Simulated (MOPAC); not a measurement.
**C2H6Sn (SMILES C=[CH][SnH3]) at PM3**

What is the electrostatic solvation energy at fixed shape (COSMO, dmf) of C2H6Sn at PM3? 

Program for the calculation: MOPAC 23.2.5.

4 further runs of the same task are left out: 4 set aside as unsound or not needed.

### Step 1. Starting point

C2H6Sn: 9 atoms, total charge 0, spin state singlet. As SMILES, `C=[CH][SnH3]`. Geometry: relaxed at PBE0-D4/def2-TZVP.

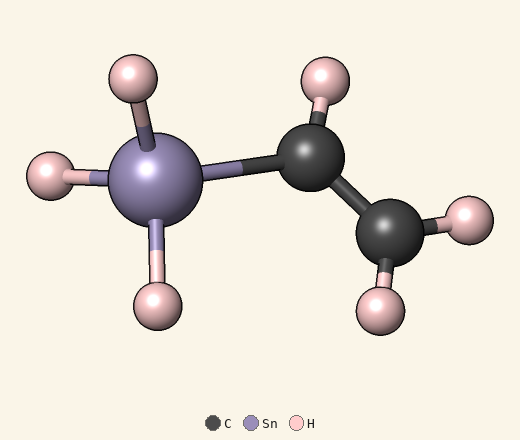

The structure, seen from a chosen angle (carbon dark grey, tin purple, hydrogen pink).

### Step 2. Energy and forces at PM3

The input, job.mop:

```
DISP BONDS GRADIENTS 1SCF PM3 AUX(PRECISION=6) T=10M THREADS=1
C2H6Sn gradient

C     -0.820600 +1     0.882900 +1    -1.130100 +1
C      0.134500 +1     0.815800 +1    -0.210600 +1
Sn     0.550800 +1    -0.958300 +1     0.881400 +1
H     -1.448200 +1     0.031400 +1    -1.379700 +1
H     -1.023100 +1     1.798200 +1    -1.681800 +1
H      0.728200 +1     1.704200 +1    -0.007400 +1
H      2.163000 +1    -1.459500 +1     0.619700 +1
H     -0.528800 +1    -2.163400 +1     0.335600 +1
H      0.332800 +1    -0.697500 +1     2.555800 +1
```

Run with:

```sh
$ mopac job.mop
```

job.out:

```text
MOPAC v23.2.5
PM3 CALCULATION RESULTS
[...]
           Empirical Formula: C2 H6 Sn  =     9 atoms
      MOLECULAR POINT GROUP   :   Cs
[...]
     SCF FIELD WAS ACHIEVED
[...]
                              SUM =         53.38847 KCAL/MOL = FINAL HEAT OF FORMATION
          TOTAL ENERGY            =       -408.98041 EV
          ELECTRONIC ENERGY       =      -1192.04013 EV
          CORE-CORE REPULSION     =        783.05972 EV
          COSMO AREA              =        118.14 SQUARE ANGSTROMS
          COSMO VOLUME            =        107.95 CUBIC ANGSTROMS
          GRADIENT NORM           =         31.62807          =       10.54269 PER ATOM
          IONIZATION POTENTIAL    =         10.604394 EV
          HOMO LUMO ENERGIES (EV) =        -10.604 -0.242
          NO. OF FILLED LEVELS    =          9
          MOLECULAR WEIGHT        =        148.7594         POINT GROUP:  Cs
[...]
                             CARTESIAN COORDINATES
   1    C       -0.820600000     0.882900000    -1.130100000
   2    C        0.134500000     0.815800000    -0.210600000
   3   Sn        0.550800000    -0.958300000     0.881400000
   4    H       -1.448200000     0.031400000    -1.379700000
   5    H       -1.023100000     1.798200000    -1.681800000
   6    H        0.728200000     1.704200000    -0.007400000
   7    H        2.163000000    -1.459500000     0.619700000
   8    H       -0.528800000    -2.163400000     0.335600000
   9    H        0.332800000    -0.697500000     2.555800000
           Empirical Formula: C2 H6 Sn  =     9 atoms
      MOLECULAR POINT GROUP   :   Cs
[...]
              NET ATOMIC CHARGES AND DIPOLE CONTRIBUTIONS
  ATOM NO.   TYPE          CHARGE      No. of ELECS.   s-Pop       p-Pop
    1          C          -0.124751        4.1248     1.18493     2.93982
    2          C          -0.212407        4.2124     1.23627     2.97614
    3         Sn           0.142807        3.8572     1.09898     2.75821
    4          H           0.083776        0.9162     0.91622
    5          H           0.083928        0.9161     0.91607
    6          H           0.098394        0.9016     0.90161
    7          H          -0.022623        1.0226     1.02262
    8          H          -0.026502        1.0265     1.02650
    9          H          -0.022623        1.0226     1.02262
 DIPOLE           X         Y         Z       TOTAL
 POINT-CHG.    -0.123     0.034    -0.128     0.180
 HYBRID        -0.070     0.151    -0.126     0.209
 SUM           -0.193     0.185    -0.253     0.369
[...]
 * JOB ENDED NORMALLY *
[...]
```

Wall time 0.04 s (1 thread of Arm Neoverse N1, shared host).

### Step 3. Energy and gradient at PM3 (COSMO dmf)

The input, mol.xyz:

```xyz
9

C     -0.820600     0.882900    -1.130100
C      0.134500     0.815800    -0.210600
Sn     0.550800    -0.958300     0.881400
H     -1.448200     0.031400    -1.379700
H     -1.023100     1.798200    -1.681800
H      0.728200     1.704200    -0.007400
H      2.163000    -1.459500     0.619700
H     -0.528800    -2.163400     0.335600
H      0.332800    -0.697500     2.555800
```

The input, job.py:

```python
from ase.calculators.mopac import MOPAC
from ase.io import read

atoms = read("mol.xyz")
mopac = MOPAC(label="job", method="PM3", task="1SCF GRADIENTS EPS=37.2 THREADS=1 AUX(PRECISION=6)")
atoms.calc = mopac
epot = atoms.get_potential_energy()
print("E =", round(epot, 6), "eV")
print("dipole (e A):", atoms.get_dipole_moment().round(4))
homo, lumo = mopac.get_homo_lumo_levels()
print(f"HOMO {homo:.3f} eV, LUMO {lumo:.3f} eV, gap {lumo - homo:.3f} eV")
```

Run with:

```sh
$ export ASE_MOPAC_COMMAND="mopac PREFIX.mop > /dev/null 2>&1"
$ python job.py
```

Output:

```text
E = 2.298595 eV
dipole (e A): [-0.0564  0.051  -0.0727]
HOMO -10.644 eV, LUMO -0.302 eV, gap 10.342 eV
```

The calculator wrote job.mop:

```
PM3 1SCF GRADIENTS EPS=37.2 THREADS=1 AUX(PRECISION=6) DISP RELSCF=0.0001 
Title: ASE calculation

 C  -0.8206 1 0.8829 1 -1.1301 1
 C  0.1345 1 0.8158 1 -0.2106 1
 Sn 0.5508 1 -0.9583 1 0.8814 1
 H  -1.4482 1 0.0314 1 -1.3797 1
 H  -1.0231 1 1.7982 1 -1.6818 1
 H  0.7282 1 1.7042 1 -0.0074 1
 H  2.163 1 -1.4595 1 0.6197 1
 H  -0.5288 1 -2.1634 1 0.3356 1
 H  0.3328 1 -0.6975 1 2.5558 1
```

Wall time 1 s (1 thread of Arm Neoverse N1, shared host).

### Step 4. What came out

Level: PM3.

| quantity | value |
| --- | --- |
| gas phase: total energy | -15.02975 Eh |
| gas phase: dipole moment | 0.37 D |
| gas phase: HOMO energy | -10.60 eV |
| gas phase: LUMO energy | -0.24 eV |
| gas phase: HOMO–LUMO gap | 10.36 eV |
| gas phase: heat of formation at this unrelaxed shape | 53.4 kcal/mol |
| gas phase: largest force on an atom | 0.950 eV/Å |
| COSMO, dmf: total energy | -15.03036 Eh |
| COSMO, dmf: dipole moment | 0.51 D |
| COSMO, dmf: HOMO energy | -10.64 eV |
| COSMO, dmf: LUMO energy | -0.30 eV |
| COSMO, dmf: HOMO–LUMO gap | 10.34 eV |
| COSMO, dmf: heat of formation at this unrelaxed shape | 53.0 kcal/mol |
| COSMO, dmf: largest force on an atom | 0.942 eV/Å |
| energy change from gas to solvent at fixed shape | -0.017 eV |

In words: The solvent model (COSMO, dmf) lowers the energy by 0.02 eV (−1.6 kJ/mol) at the same shape. It holds the electrostatic part alone, without cavity or dispersion terms. The largest force (COSMO, dmf) is 0.94 eV/Å: the shape isn't a stationary point for this species at this level. The largest force (gas phase) is 0.95 eV/Å: the shape isn't a stationary point for this species at this level.
